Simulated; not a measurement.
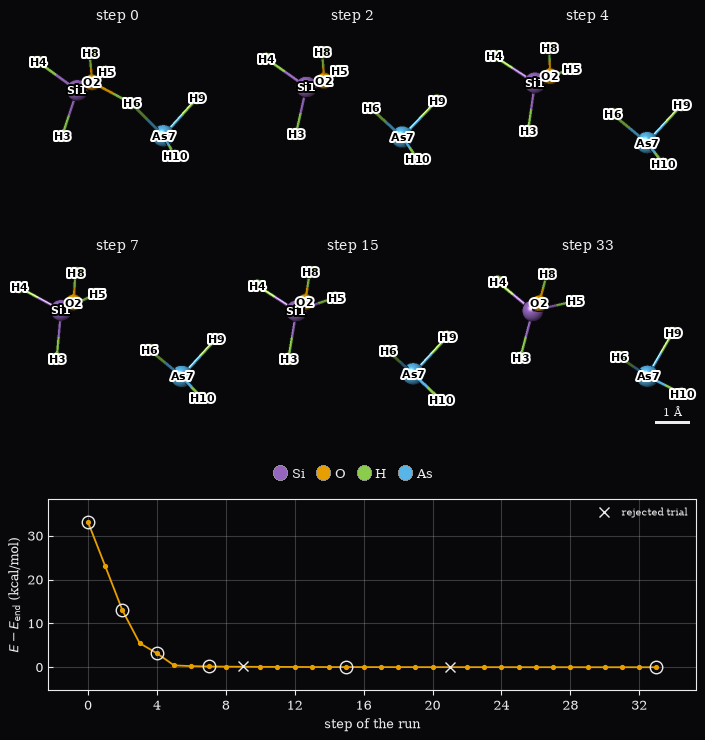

Frames of a relaxation of SiAsH7O (started from a transition state, displaced along its imaginary mode), marked on the history of the run. The picture is a ball-and-stick view, seen from a free direction.

Level of theory: RKS PBE0-D4/def2-TZVP. Set-up: force threshold 0.005 eV/Å; at most 200 steps.

Q: Describe the path.

A: The atom that moves furthest after the best rigid fit is H10 (1.14 Å). Largest moves by element: H 1.14 Å, O 0.75 Å, As 0.56 Å, Si 0.52 Å. Among the contacts that change: O2–H6 1.358 → 2.890 Å, Si1–H6 2.174 → 3.347 Å, Si1–As7 2.950 → 4.009 Å, H6–As7 1.738 → 1.521 Å. Among the angles between lasting bonds that change: O2–Si1–H4 95.0° → 111.5°, H6–As7–H10 78.6° → 92.2°, O2–Si1–H3 114.3° → 105.9°. The energy falls by 33.2 kcal/mol in 31 accepted moves (33 points after the start). Largest force component: 1.1 eV/Å at the start, 0.0046 eV/Å at the end. The line search rejected the trial steps at points 9, 21 of the run, counted from 0. The run took 73 s on 4 threads of Arm Neoverse V2, with other jobs on the host. From step 0 to 2: H6 moves most (0.29 Å), energy −20.2 kcal/mol. From step 2 to 4: H10 moves most (0.35 Å), energy −9.80 kcal/mol. From step 4 to 7: H6 moves most (0.33 Å), energy −3.02 kcal/mol. From step 7 to 15: H6 moves most (0.33 Å), energy −0.14 kcal/mol. From step 15 to 33: H9 moves most (0.34 Å), energy −0.03 kcal/mol.
